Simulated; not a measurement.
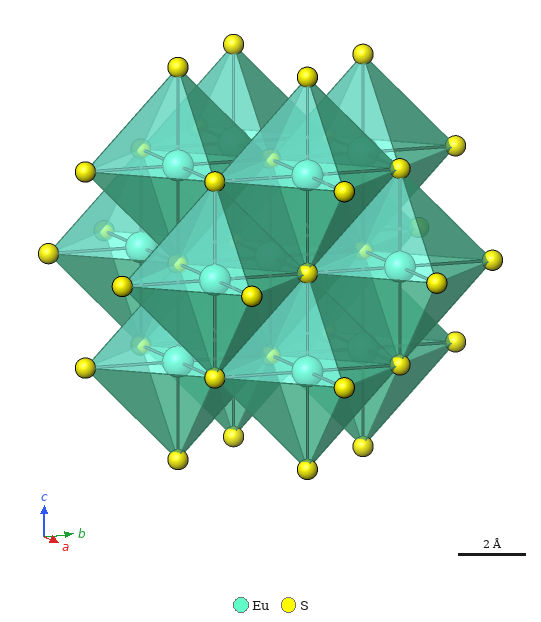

Figure 1. The input geometry (polyhedral view of the cell 4 times as large as that of the calculation, set on its symmetry axes, seen slightly off an axis; polyhedra are completed across the faces of the cell).

Single-point calculation of EuS (part 1 of 3)

The run: single-point calculation of EuS (2 atoms in the cell). Method and program: DFT r2SCAN+U, spin-orbit coupling, plane waves, PAW, Ueff = 4 eV on Eu atom 1 f.

The structure was built on a prototype by a generator; it need not be a known phase. It belongs to a series of runs on one base structure; here: spin-orbit coupling, direction held. Figures and captions count atoms from 1; the log counts them from 0 in places.

### The input
```yaml
crystal:
  lattice:
    - [0.0, 2.97850187, 2.97850187]
    - [2.97850187, 0.0, 2.97850187]
    - [2.97850187, 2.97850187, 0.0]
  atoms:
    - { symbol: Eu, position: [0.5, 0.5, 0.5], spin: 7.0, spin_axis: [0.57735, 0.57735, 0.57735] }
    - { symbol: S, position: [0.0, 0.0, 0.0] }
basis:
  ecutwfc: 500
  ecutrho_ratio: 4
kpoints:
  mp_grid: { grid: [6, 6, 6] }
hamiltonian:
  xc: r2scan
  hubbard:
    sites:
      - { site: 0, l: f, u_eff: 4.0, starting_ns: [{ occupation_matrix: s0 }] }
    occupation_matrices:
      s0:
        spinor_matrix:
          - [[0.76924, 0.0], [0.0, 0.0], [0.0, 0.0], [0.0, 0.0], [0.0, 0.0], [0.0, 0.0], [0.0, 0.0], [0.27424, -0.27424], [0.0, 0.0], [0.0, 0.0], [0.0, 0.0], [0.0, 0.0], [0.0, 0.0], [0.0, 0.0]]
          - [[0.0, 0.0], [0.76924, 0.0], [0.0, 0.0], [0.0, 0.0], [0.0, 0.0], [0.0, 0.0], [0.0, 0.0], [0.0, 0.0], [0.27424, -0.27424], [0.0, 0.0], [0.0, 0.0], [0.0, 0.0], [0.0, 0.0], [0.0, 0.0]]
          - [[0.0, 0.0], [0.0, 0.0], [0.76924, 0.0], [0.0, 0.0], [0.0, 0.0], [0.0, 0.0], [0.0, 0.0], [0.0, 0.0], [0.0, 0.0], [0.27424, -0.27424], [0.0, 0.0], [0.0, 0.0], [0.0, 0.0], [0.0, 0.0]]
          - [[0.0, 0.0], [0.0, 0.0], [0.0, 0.0], [0.76924, 0.0], [0.0, 0.0], [0.0, 0.0], [0.0, 0.0], [0.0, 0.0], [0.0, 0.0], [0.0, 0.0], [0.27424, -0.27424], [0.0, 0.0], [0.0, 0.0], [0.0, 0.0]]
          - [[0.0, 0.0], [0.0, 0.0], [0.0, 0.0], [0.0, 0.0], [0.76924, 0.0], [0.0, 0.0], [0.0, 0.0], [0.0, 0.0], [0.0, 0.0], [0.0, 0.0], [0.0, 0.0], [0.27424, -0.27424], [0.0, 0.0], [0.0, 0.0]]
          - [[0.0, 0.0], [0.0, 0.0], [0.0, 0.0], [0.0, 0.0], [0.0, 0.0], [0.76924, 0.0], [0.0, 0.0], [0.0, 0.0], [0.0, 0.0], [0.0, 0.0], [0.0, 0.0], [0.0, 0.0], [0.27424, -0.27424], [0.0, 0.0]]
          - [[0.0, 0.0], [0.0, 0.0], [0.0, 0.0], [0.0, 0.0], [0.0, 0.0], [0.0, 0.0], [0.76924, 0.0], [0.0, 0.0], [0.0, 0.0], [0.0, 0.0], [0.0, 0.0], [0.0, 0.0], [0.0, 0.0], [0.27424, -0.27424]]
          - [[0.27424, 0.27424], [0.0, 0.0], [0.0, 0.0], [0.0, 0.0], [0.0, 0.0], [0.0, 0.0], [0.0, 0.0], [0.22076, 0.0], [0.0, 0.0], [0.0, 0.0], [0.0, 0.0], [0.0, 0.0], [0.0, 0.0], [0.0, 0.0]]
          - [[0.0, 0.0], [0.27424, 0.27424], [0.0, 0.0], [0.0, 0.0], [0.0, 0.0], [0.0, 0.0], [0.0, 0.0], [0.0, 0.0], [0.22076, 0.0], [0.0, 0.0], [0.0, 0.0], [0.0, 0.0], [0.0, 0.0], [0.0, 0.0]]
          - [[0.0, 0.0], [0.0, 0.0], [0.27424, 0.27424], [0.0, 0.0], [0.0, 0.0], [0.0, 0.0], [0.0, 0.0], [0.0, 0.0], [0.0, 0.0], [0.22076, 0.0], [0.0, 0.0], [0.0, 0.0], [0.0, 0.0], [0.0, 0.0]]
          - [[0.0, 0.0], [0.0, 0.0], [0.0, 0.0], [0.27424, 0.27424], [0.0, 0.0], [0.0, 0.0], [0.0, 0.0], [0.0, 0.0], [0.0, 0.0], [0.0, 0.0], [0.22076, 0.0], [0.0, 0.0], [0.0, 0.0], [0.0, 0.0]]
          - [[0.0, 0.0], [0.0, 0.0], [0.0, 0.0], [0.0, 0.0], [0.27424, 0.27424], [0.0, 0.0], [0.0, 0.0], [0.0, 0.0], [0.0, 0.0], [0.0, 0.0], [0.0, 0.0], [0.22076, 0.0], [0.0, 0.0], [0.0, 0.0]]
          - [[0.0, 0.0], [0.0, 0.0], [0.0, 0.0], [0.0, 0.0], [0.0, 0.0], [0.27424, 0.27424], [0.0, 0.0], [0.0, 0.0], [0.0, 0.0], [0.0, 0.0], [0.0, 0.0], [0.0, 0.0], [0.22076, 0.0], [0.0, 0.0]]
          - [[0.0, 0.0], [0.0, 0.0], [0.0, 0.0], [0.0, 0.0], [0.0, 0.0], [0.0, 0.0], [0.27424, 0.27424], [0.0, 0.0], [0.0, 0.0], [0.0, 0.0], [0.0, 0.0], [0.0, 0.0], [0.0, 0.0], [0.22076, 0.0]]
    ns_hold: { iters: 8 }
scf:
  occupations: { method: gaussian, width: 0.05 }
  lower_state_search: "off"
  max_iter: 150
output:
  forces: true
  stress: true
  eigenvalues: true
  populations: true
  hubbard: { sites: [{ site: 0, l: f }] }
magnetization:
  noncollinear: true
  spin_orbit: true
  spin_locking: { lock_directions: true }
```

Launched with:
```bash
dft run input.yaml --threads 2 --pin off --max-ram 3072MiB --backend cpu --events-out ev --progress --plain --runs-dir out
```

### What the program printed
```
Warning: output.stress: scf.convergence.dr2_threshold = 1e-7 eV (the SCF's general default) is looser than the 2e-10 eV advised for a printed stress (1e-10 eV for each atom of the cell: 2). What an SCF threshold leaves in a stress goes as its square root, and in the free energy as the threshold itself, and one threshold admits the most on a small cell: of the crystals measured, under no hybrid functional and no lock of the moments, on runs that ended without the residual-converged pass, on stresses that held no estimate of that error, the worst erred by over 100 MPa in a component at 1e-7 eV an atom and by under 5 at 1e-10. Set scf.convergence.dr2_threshold to 2e-10 eV or tighter. The threshold is an SCF's pass mark: one that does not reach it within its budget of iterations ends unconverged, or closes short of it on a stop that the run arms, and scf.convergence.dr2_threshold's page says what that costs each kind of run
Warning: output.stress: the lock of the moments that magnetization.spin_locking holds to the close lets an SCF meet its threshold on dr2 anywhere within the lock's freeze window, and the stress can move with the moments there: no threshold on dr2 bounds that. The window is the square root of the freeze energy over magnetization.spin_locking.lambda. Set magnetization.spin_locking.freeze_energy_tol to 1e-7 of magnetization.spin_locking.lambda or tighter (1e-7 eV at magnetization.spin_locking.lambda's default), and hold the SCF's own gates tight with it: the threshold on dr2 and, on a non-collinear run, whose gate on the magnetisation can be let go, scf.convergence.magnetization_residual_energy_tol, under 2e-7 eV over the cell's volume in cubic angstroms (a run under these bars is not thereby shown to hold its stress)
Eu: projections on atomic orbitals take those of the free atom [Kr 4d10] 4f7 5s2 5p6 5d0 6s2, of charge +0.00 (hamiltonian.pseudopotentials.projection_atoms); the dataset's partial waves leave at most 9.9e-4 of an orbital's norm unspanned inside its sphere
S: projections on atomic orbitals take those of the free atom [Ne] 3s2 3p4, of charge +0.00 (hamiltonian.pseudopotentials.projection_atoms); the dataset's partial waves leave at most 1.5e-11 of an orbital's norm unspanned inside its sphere
band count auto-derived: 38, from the close of a first SCF at 32 (N_el = 23.0; filled up to band 23; 32 by the electrons, moments and atoms)
Engine: dft, aarch64-unknown-linux-gnu
Pseudopotentials: kind: paw_fr
Pseudopotential: Eu, paw_fr, valence charge 17, recommended cutoff 500 eV (meta_gga), Eu.paw#standard-fr
Pseudopotential: S, paw_fr, valence charge 6, recommended cutoff 500 eV (meta_gga), S.paw#standard-fr
Functional definition: r2SCAN
  parameter k0 = 0.174
  parameter k1 = 0.065
  parameter a1 = 4.9479
  exchange = r2scan_x(k0 = k0, k1 = k1, a1 = a1)
  correlation = r2scan_c
Crystal: 2 atoms, lattice volume = 52.847 Å³
Basis set: ecut = 500 eV, 1363 PW (Γ), exchange–correlation on 128×128×128 points (64 copies of the dense FFT grid, shifted against one another)
Bands: 32, of which v1, the nominal top of the filled ones, is band 23 counted from 1 (22 counted from 0)
Symmetry: 6 space group operations + 6 with time reversal
Magnetic group: BNS 166.101 (UNI 1331), of the structure as read, at distance tolerance 3.8e-5 Å
k-points: 32 of 216 (time reversal used)
Projection manifold: j_resolved (fully-relativistic pseudo-atomic orbitals)
Non-local potential: Eu, projectors of the file, l = 0: 3, l = 1: 4, l = 2: 4, l = 3: 6
Non-local potential: S, projectors of the file, l = 0: 2, l = 1: 4, l = 2: 4
PAW form: soft (Blöchl's): semilocal exchange-correlation on the pseudo side does not see the compensation charge
PAW frozen core: Eu, regenerated for the run's functional (the file was generated under x = pbe(κ = 0.804, μ = 0.2195149727645171), c = pbe(β = 0.06672455060314922))
PAW frozen core: S, regenerated for the run's functional (the file was generated under x = pbe(κ = 0.804, μ = 0.2195149727645171), c = pbe(β = 0.06672455060314922))
PAW one-centre angular grid: Eu, 2702 points (default); XC on 224 Gauss nodes
PAW one-centre angular grid: S, 302 points (default); XC on 160 Gauss nodes
Initial density: superposition of atomic densities (chi_scale 0.1, normalization cell)
Starting moments: Σ|m| = 7 μB on 1 of 2 sites
Initial wavefunctions: pseudopotential atomic-orbital guess
Functional: x = r2scan, c = r2scan; τ floored in thin density (d = 2e-4 eV/Å³)
β_m capped at β=0.300: a per-site magnetisation constraint targets a mode the q=0 Stoner enhancement cannot protect. Set scf.mixing.beta_mag explicitly to override; under scf.mixing.algorithm: auto the key also asks for broyden.
```

Time and hardware: the run behind this (2 atoms in its input) took 77 s of wall time on 2 threads of Arm Neoverse V1, with a peak memory of 0.84 GiB. The host was shared, and the program was a development build.
